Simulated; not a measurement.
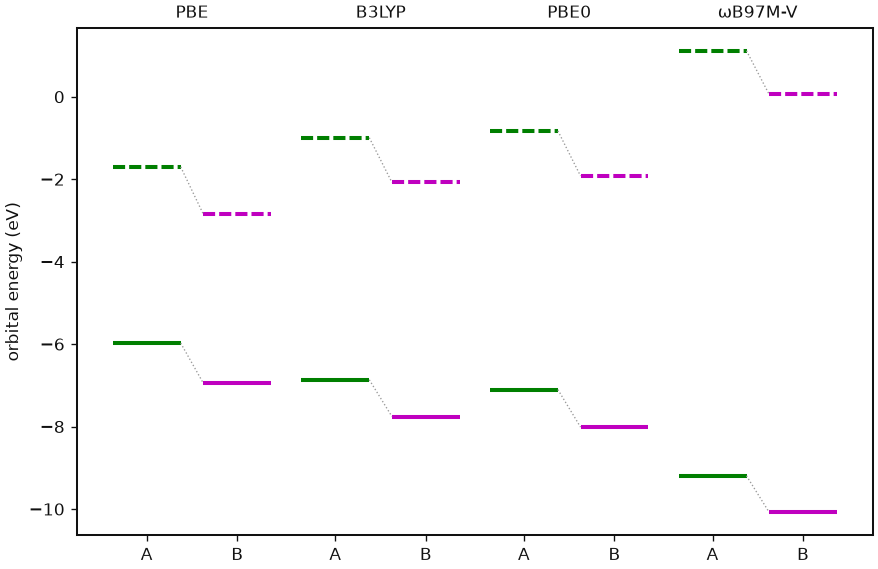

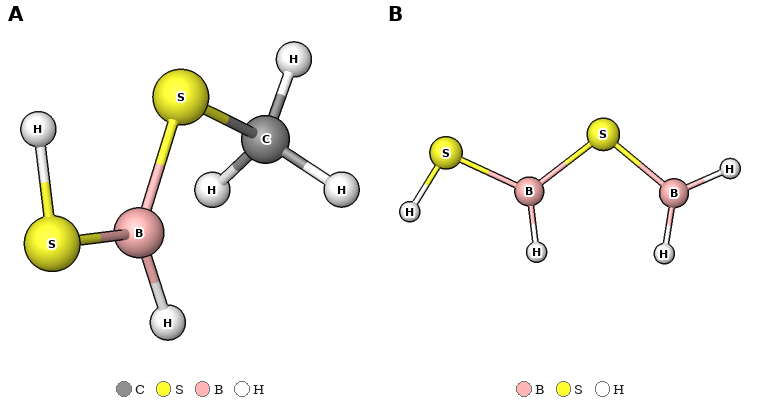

One change: A, CH₅BS₂ (SMILES CSBS), becomes B, B₂H₄S₂ (SMILES BSBS). CH₃ on S is replaced by BH₂. HOMO (solid) and LUMO (dashed) computed in def2-TZVPP at PBE0-D4/def2-TZVP geometries, both minima by their frequencies, gas phase. Empty levels above zero depend strongly on the basis.

Q: What does the change do to HOMO and LUMO?

A: PBE: the HOMO falls by 0.97 eV, the LUMO falls by 1.15 eV, and the separation goes from 4.27 to 4.10 eV. B3LYP: the HOMO falls by 0.89 eV, the LUMO falls by 1.08 eV, and the separation goes from 5.87 to 5.68 eV. PBE0: the HOMO falls by 0.91 eV, the LUMO falls by 1.09 eV, and the separation goes from 6.27 to 6.09 eV. ωB97M-V: the HOMO falls by 0.88 eV, the LUMO falls by 1.06 eV, and the separation goes from 10.31 to 10.14 eV.

Q: Do the functionals agree on the effect?

A: They agree on the direction for both levels; the HOMO shift lies between −0.97 and −0.88 eV and the LUMO shift between −1.15 and −1.06 eV, while the separations themselves differ by up to 6.0 eV between functionals.

Note: one conformer of each flexible molecule.
